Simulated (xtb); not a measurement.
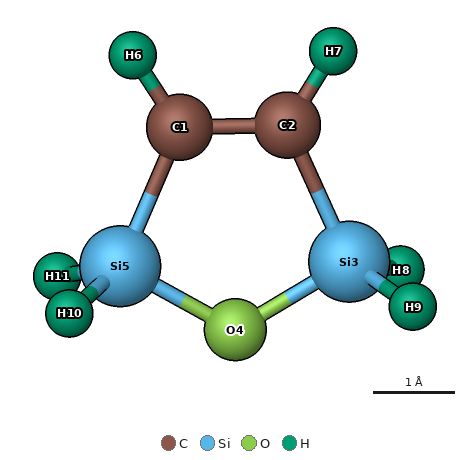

The structure as given in the input (ball-and-stick view, seen at a tilt; atoms are numbered from 1 in the order of the input). Bond lengths as drawn: C–C 1.33 Å, C–H 1.08 Å, C–Si 1.89 Å, H–Si 1.46 Å and O–Si 1.64 Å.

**C2H6OSi2 (charge +1): energy and gradient calculation**

- system: C2H6OSi2, charge +1, multiplicity 2
- method: GFN1-xTB (xtb 6.7.1)

The geometry is that of the parent species in another charge or spin state. The geometry comes from this level: GFN2-xTB.

Input (struc.xyz)
```
11
start
C      0.96220000     0.88085000    -0.19280000
C      0.73493000     0.38486000     1.02495000
Si    -0.68639000    -0.85837000     1.07596000
O     -1.06206000    -0.79103000    -0.52033000
Si    -0.20312000     0.19504000    -1.51219000
H      1.74445000     1.60478000    -0.38012000
H      1.32178000     0.68230000     1.88389000
H     -0.27494000    -2.22677000     1.37153000
H     -1.85560000    -0.40137000     1.81947000
H     -1.13119000     1.17777000    -2.06217000
H      0.44994000    -0.64806000    -2.50818000
```

Hardware: 1 thread of Intel Xeon (Granite Rapids), 96 GiB of memory available, shared host.

Launched with:
```bash
xtb struc.xyz --grad --gfn 1 --json -c 1 --uhf 1 --parallel 1 > out.txt 2> xtb.err
```

Log
```
* xtb version 6.7.1
   ID    Z sym.   atoms
    1    6 C      1, 2
    2   14 Si     3, 5
    3    8 O      4
    4    1 H      6-11

           -------------------------------------------------
          |                Calculation Setup                |
           -------------------------------------------------

          program call               : xtb struc.xyz --grad --gfn 1 --json -c 1 --uhf 1 --parallel 1
          coordinate file            : struc.xyz
          omp threads                :                     1

molecular fragmentation (1/2 indicates fragments):
11111111212
# atoms in fragment 1/2:     9     2
 fragment masses (1/2) :      100.22        2.02
CMA distance (Bohr)    :   1.277
constraining FC (au)   :  0.0500

           -------------------------------------------------
          |                 G F N 1 - x T B                 |
           -------------------------------------------------

      * Hamiltonian:
        H0-scaling (s, p, d)           1.850000    2.250000    2.000000
        zeta-weighting                 0.000000
      * Dispersion:
        s8                             2.400000
        a1                             0.630000
        a2                             5.000000
        s9                             0.000000
      * Repulsion:
        kExp                           1.500000
        rExp                           1.000000
      * Coulomb:
        alpha                          2.000000
        third order                    atomic
        anisotropic                    false
      * Halogen bond correction:
        rad-scale                      1.300000
        damping                        0.440000

          ...................................................
          :                      SETUP                      :
          :.................................................:
          :  # basis functions                  44          :
          :  # atomic orbitals                  42          :
          :  # shells                           24          :
          :  # electrons                        27          :
          :  # halogen bonds                     0          :
          :  max. iterations                   250          :
          :  Hamiltonian                  GFN1-xTB          :
          :  restarted?                      false          :
          :  GBSA solvation                  false          :
          :  PC potential                    false          :
          :  electronic temp.          300.0000000     K    :
          :  accuracy                    1.0000000          :
          :  -> integral cutoff          0.2500000E+02      :
          :  -> integral neglect         0.1000000E-07      :
          :  -> SCF convergence          0.1000000E-05 Eh   :
          :  -> wf. convergence          0.2000000E-04 e    :
          :  Broyden damping             0.4000000          :
          :  net charge                          1          :
          :  unpaired electrons                  1          :
          ...................................................

 iter      E             dE          RMSdq      gap      omega  full diag
   1    -15.5779299 -0.155779E+02  0.800E+00    3.52       0.0  T
   2    -15.6361501 -0.582203E-01  0.452E+00    3.28       1.0  T
   3    -15.6368913 -0.741131E-03  0.896E-01    3.26       1.0  T
   4    -15.6383082 -0.141695E-02  0.233E-01    3.30       1.0  T
   5    -15.6385162 -0.208020E-03  0.870E-02    3.30       1.0  T
   6    -15.6386007 -0.844642E-04  0.252E-02    3.30       1.2  T
   7    -15.6386038 -0.308653E-05  0.446E-03    3.30       6.8  T
   8    -15.6386040 -0.207078E-06  0.211E-03    3.30      14.3  T
   9    -15.6386041 -0.492411E-07  0.120E-03    3.30      25.2  T
  10    -15.6386041 -0.212683E-07  0.342E-05    3.30     882.3  T
  11    -15.6386041  0.378595E-10  0.618E-05    3.30     487.7  T

   *** convergence criteria satisfied after 11 iterations ***

         #    Occupation            Energy/Eh            Energy/eV
      -------------------------------------------------------------
         1        2.0000           -0.9482014             -25.8019
       ...           ...                  ...                  ...
         8        2.0000           -0.7098033             -19.3147
         9        2.0000           -0.6995453             -19.0356
        10        2.0000           -0.6609737             -17.9860
        11        2.0000           -0.6506537             -17.7052
        12        2.0000           -0.6345816             -17.2678
        13        1.9965           -0.6192251             -16.8500
        14        1.0035           -0.6084897             -16.5578 (HOMO)
        15                         -0.4873755             -13.2622 (LUMO)
        16                         -0.3776935             -10.2776
        17                         -0.3680205             -10.0143
        18                         -0.3427237              -9.3260
        19                         -0.3393184              -9.2333
       ...                                ...                  ...
        42                          1.5116150              41.1331
      -------------------------------------------------------------
                  HL-Gap            0.1211142 Eh            3.2957 eV
             Fermi-level           -0.5808950 Eh          -15.8070 eV

 SCC (total)                   0 d,  0 h,  0 min,  0.008 sec
 SCC setup                      ...        0 min,  0.000 sec (  0.826%)
 Dispersion                     ...        0 min,  0.000 sec (  0.439%)
 classical contributions        ...        0 min,  0.000 sec (  0.178%)
 integral evaluation            ...        0 min,  0.002 sec ( 24.602%)
 iterations                     ...        0 min,  0.002 sec ( 27.765%)
 molecular gradient             ...        0 min,  0.004 sec ( 44.976%)
 printout                       ...        0 min,  0.000 sec (  1.135%)

         :::::::::::::::::::::::::::::::::::::::::::::::::::::
         ::                     SUMMARY                     ::
         :::::::::::::::::::::::::::::::::::::::::::::::::::::
         :: total energy             -15.470203464369 Eh    ::
         :: gradient norm              0.073342636442 Eh/a0 ::
         :: HOMO-LUMO gap              3.295685130199 eV    ::
         ::.................................................::
         :: SCC energy               -15.638604077515 Eh    ::
         :: -> electrostatic           0.107285231370 Eh    ::
         :: repulsion energy           0.172784688257 Eh    ::
         :: dispersion energy         -0.004384075111 Eh    ::
         :: halogen bond corr.         0.000000000000 Eh    ::
         :: add. restraining           0.000000000000 Eh    ::
         :: total charge               1.000000000336 e     ::
         :::::::::::::::::::::::::::::::::::::::::::::::::::::

           -------------------------------------------------
          |                Property Printout                |
           -------------------------------------------------

    * Orbital Energies and Occupations

         #    Occupation            Energy/Eh            Energy/eV
      -------------------------------------------------------------
         1        2.0000           -0.9482014             -25.8019
         2        2.0000           -0.8416684             -22.9030
         3        2.0000           -0.8300133             -22.5858
         4        2.0000           -0.7878024             -21.4372
         5        2.0000           -0.7693458             -20.9350
         6        2.0000           -0.7415677             -20.1791
         7        2.0000           -0.7346833             -19.9918
         8        2.0000           -0.7098033             -19.3147
         9        2.0000           -0.6995453             -19.0356
        10        2.0000           -0.6609737             -17.9860
        11        2.0000           -0.6506537             -17.7052
        12        2.0000           -0.6345816             -17.2678
        13        1.9965           -0.6192251             -16.8500
        14        1.0035           -0.6084897             -16.5578 (HOMO)
        15                         -0.4873755             -13.2622 (LUMO)
        16                         -0.3776935             -10.2776
        17                         -0.3680205             -10.0143
        18                         -0.3427237              -9.3260
        19                         -0.3393184              -9.2333
        20                         -0.2807630              -7.6399
        21                         -0.2776998              -7.5566
        22                         -0.2610952              -7.1048
        23                         -0.2262907              -6.1577
        24                         -0.2149478              -5.8490
        25                         -0.2149364              -5.8487
       ...                                ...                  ...
        42                          1.5116150              41.1331
      -------------------------------------------------------------
                  HL-Gap            0.1211142 Eh            3.2957 eV
             Fermi-level           -0.5808950 Eh          -15.8070 eV

  Mulliken/CM5 charges         n(s)   n(p)   n(d)
     1C    -0.00121 -0.01514   1.114  2.887  0.000
     2C    -0.00121 -0.01515   1.114  2.887  0.000
     3Si    0.53802  0.32591   1.243  1.437  0.782
     4O    -0.37313 -0.39374   1.635  4.738  0.000
     5Si    0.53804  0.32602   1.243  1.437  0.782
     6H     0.12440  0.18173   0.876  0.000  0.000
     7H     0.12440  0.18176   0.876  0.000  0.000
     8H     0.01265  0.10212   0.987  0.000  0.000
     9H     0.01269  0.10221   0.987  0.000  0.000
    10H     0.01267  0.10211   0.987  0.000  0.000
    11H     0.01268  0.10215   0.987  0.000  0.000

Wiberg/Mayer (AO) data.
largest (>0.10) Wiberg bond orders for each atom

 ---------------------------------------------------------------------------
     #   Z sym  total        # sym  WBO       # sym  WBO       # sym  WBO
 ---------------------------------------------------------------------------
     1   6 C    3.910 --     2 C    1.992     6 H    0.894     5 Si   0.762
                             3 Si   0.154
     2   6 C    3.910 --     1 C    1.992     7 H    0.894     3 Si   0.762
                             5 Si   0.153
     3  14 Si   4.130 --     4 O    1.235     8 H    0.886     9 H    0.886
                             2 C    0.762     1 C    0.154     5 Si   0.147
     4   8 O    2.539 --     3 Si   1.235     5 Si   1.235
     5  14 Si   4.130 --     4 O    1.235    10 H    0.886    11 H    0.885
                             1 C    0.762     2 C    0.153     3 Si   0.147
     6   1 H    0.981 --     1 C    0.894
     7   1 H    0.981 --     2 C    0.894
     8   1 H    0.992 --     3 Si   0.886
     9   1 H    0.992 --     3 Si   0.886
    10   1 H    0.992 --     5 Si   0.886
    11   1 H    0.992 --     5 Si   0.885
 ---------------------------------------------------------------------------

Topologies differ in total number of bonds
Writing topology from bond orders to xtbtopo.mol

 dipole moment from electron density (au)
     X       Y       Z
   0.9152   0.6818   0.4484  total (Debye):    3.117

           -------------------------------------------------
          | TOTAL ENERGY              -15.470203464369 Eh   |
          | GRADIENT NORM               0.073342636442 Eh/α |
          | HOMO-LUMO GAP               3.295685130199 eV   |
           -------------------------------------------------

------------------------------------------------------------------------
------------------------------------------------------------------------
 total:
 *  cpu-time:     0 d,  0 h,  0 min,  0.014 sec
 * ratio c/w:     0.999 speedup
 SCF:
 *  cpu-time:     0 d,  0 h,  0 min,  0.008 sec
 * ratio c/w:     1.000 speedup
```

Standard error
```
normal termination of xtb
```

Summary

```tsv
quantity	value
outcome	converged
electrons treated	27
total energy	−15.470203 hartree
dispersion energy	−0.004384 hartree
basis functions	44
largest force	1.887 eV/Å
peak memory	0.068 GiB
```
